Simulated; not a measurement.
# States layer by layer in Te/Na(110)

The density of states of Te/Na(110), projected onto the atoms of each layer (PBE, 5 × 5 k-points in the plane). Symbols along the top name the layers, the dashed line is the Fermi level. The brightest or darkest 1 % of values share one colour.

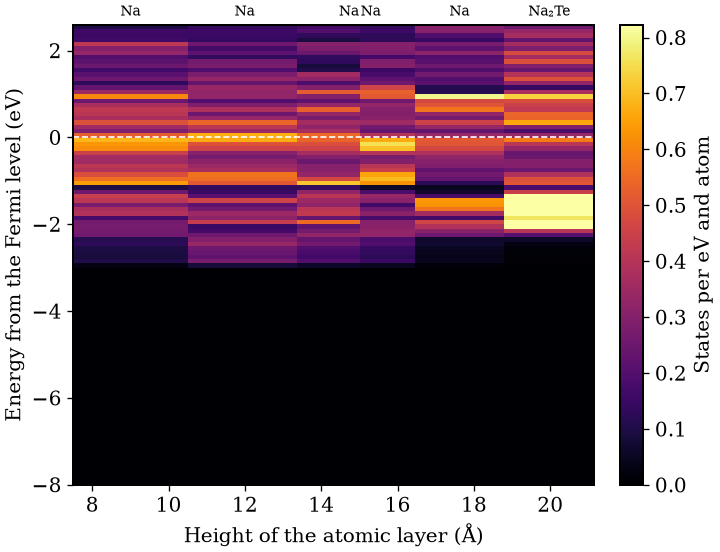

The filled Na₂Te states in this window gather around −1.7 eV: 85 % of them lie within 0.75 eV of it. Within 1 eV of the Fermi level the Na layer at 9.0 Å has the most states, 0.45 per eV and atom, and the Na layer at 14.7 Å the fewest, 0.37. There is one Te atom to 50.6 Å² of surface. Te sits on the upper face alone, on top of metal atoms; whether it would rather sit elsewhere isn't told here. The lower face is bare. Only some of the empty bands were computed, so the map stops below the last of them and may lack states near its top. Spin–orbit coupling is left out.

Run time: 6.4 min on 4 threads of Arm Neoverse V2, shared host (relaxation of atoms and DOS, PBE, Na16Te, 17 atoms, k-mesh 5×5×1, cutoff 420 eV).
